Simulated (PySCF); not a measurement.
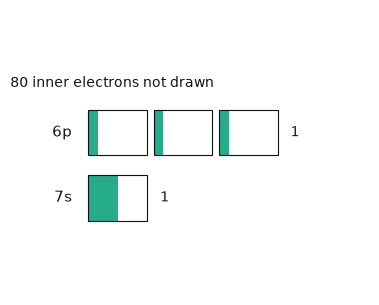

Fig. 1: The outer shells of the nominal configuration: a box for each of the 2l + 1 orbitals, shaded by the share of the shell that is filled, with the electron count at the right.

# Pb: atomic calculation

- system: Pb, configuration 1s2 2s2 2p6 3s2 3p6 3d10 4s2 4p6 4d10 4f14 5s2 5p6 5d10 6s2 6p1 7s1, multiplicity 1.
- method: unrestricted HF, aug-cc-pVTZ-PP plus 1 even-tempered diffuse shell per l with ECP60, scalar-relativistic core potential (PySCF)

**The input**
```python
from pyscf import gto, scf, dft, mp, cc
import basis_set_exchange as bse
txt = bse.get_basis("aug-cc-pVTZ-PP", elements=["Pb"], fmt="nwchem", header=False, augment_diffuse=1)
cut = txt.index("\nECP")
mol = gto.M(atom="Pb 0 0 0", charge=0, spin=0, symmetry="D2h",
            basis=gto.basis.parse(txt[:cut]),
            ecp={"Pb": gto.basis.parse_ecp(txt[cut:])})
mf = scf.UHF(mol)
mf.irrep_nelec = {'Ag': (4, 5), 'B1g': (1, 1), 'B2g': (1, 1), 'B3g': (1, 1), 'B1u': (1, 1), 'B2u': (2, 1), 'B3u': (1, 1)}
mf.kernel()
```

The script is an equivalent of what the driver set up; the driver started from orbitals of its own, so the log can be shorter than this script's would be, and it computed the properties (radii, ⟨L²⟩, response) afterwards. It held the occupations shell by shell, which the script's counts by irreducible representation don't always enforce.

The run was one of a batch that the task file lists, launched with:
```bash
OMP_NUM_THREADS=1 python <driver script> TASK.json OUT
```

**The program's output (extracts)**
```
damping factor = 0
level_shift factor = 0
DIIS = <class 'pyscf.scf.diis.CDIIS'>
diis_start_cycle = 1
diis_space = 10
diis_damp = 0
SCF conv_tol = 1e-09
SCF conv_tol_grad = None
number electrons alpha = 11  beta = 11
cycle= 1 E= -191.691443333779  delta_E= -0.0028  |g|= 0.0158  |ddm|= 0.136
cycle= 2 E= -191.691940233434  delta_E= -0.000497  |g|= 0.00643  |ddm|= 0.0752
cycle= 3 E= -191.692137665285  delta_E= -0.000197  |g|= 0.00182  |ddm|= 0.0772
cycle= 4 E= -191.692186450726  delta_E= -4.88e-05  |g|= 0.0006  |ddm|= 0.0531
cycle= 5 E= -191.692192442624  delta_E= -5.99e-06  |g|= 0.000162  |ddm|= 0.0227
cycle= 6 E= -191.69219270398  delta_E= -2.61e-07  |g|= 3.8e-05  |ddm|= 0.005
cycle= 7 E= -191.692192717593  delta_E= -1.36e-08  |g|= 8.25e-06  |ddm|= 0.00126
cycle= 8 E= -191.692192718351  delta_E= -7.59e-10  |g|= 1.71e-06  |ddm|= 0.00033
converged SCF energy = -191.692192718351  <S^2> = 1.0076934  2S+1 = 2.2429386
```

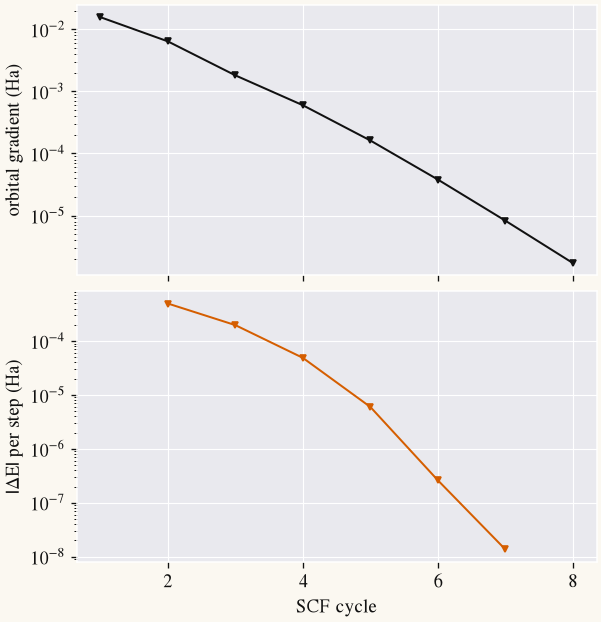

Fig. 2: Convergence: orbital gradient and change of the energy from step to step (the smallest changes aren't drawn) against the SCF cycle. The residual falls at every step. It goes from 0.016 to 1.7×10⁻⁶ in 8 steps.

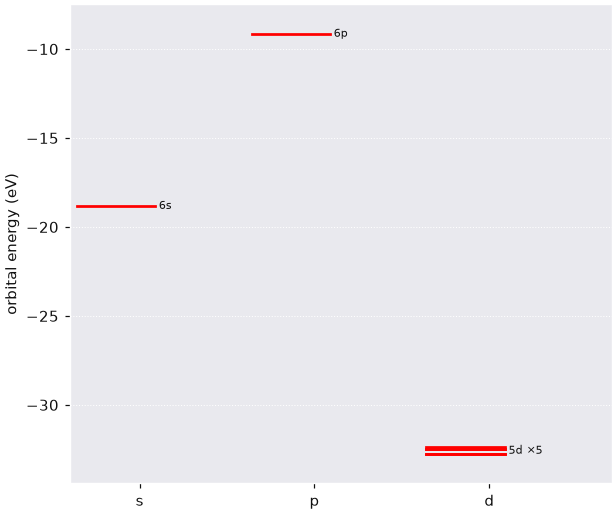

Fig. 3: Orbital energies of the mean field, from the top down to −32.8 eV, by angular momentum; ×n counts the orbitals under one label. The highest filled orbital is 7s at −2.67 eV, the lowest empty one p at −1.95 eV.

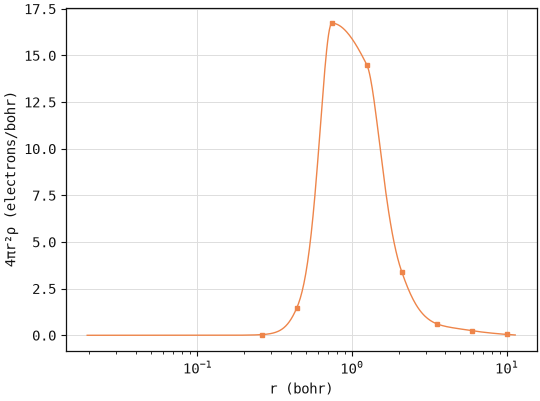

Fig. 4: Spherically averaged radial density 4πr²ρ of the mean field (valence electrons alone, under a core potential); markers are the stored points, which are sparse, and the line is a monotone interpolation between them. The largest stored value is 16.7 electrons/bohr at r = 0.74 bohr. Root-mean-square radii of the shells: 5s 0.925, 5p 1.05, 5d 1.39, 6s 2.47, 6p 3.29, 7s 6.99 bohr.

**Results in brief**

- outcome: converged
- total energy (valence electrons, under a core potential): −191.692193 hartree
- ⟨S²⟩: 1.008
- ⟨L²⟩: 2.13
- SCF iterations: 8
- hardware: 1 CPU thread, shared host
- CPU time: 0.56 s (integrals apart)

**Notes**

This is not the ground configuration of the species. ⟨S²⟩ is 1.01 where a pure state of this multiplicity has 0.00, so the determinant is spin-contaminated.
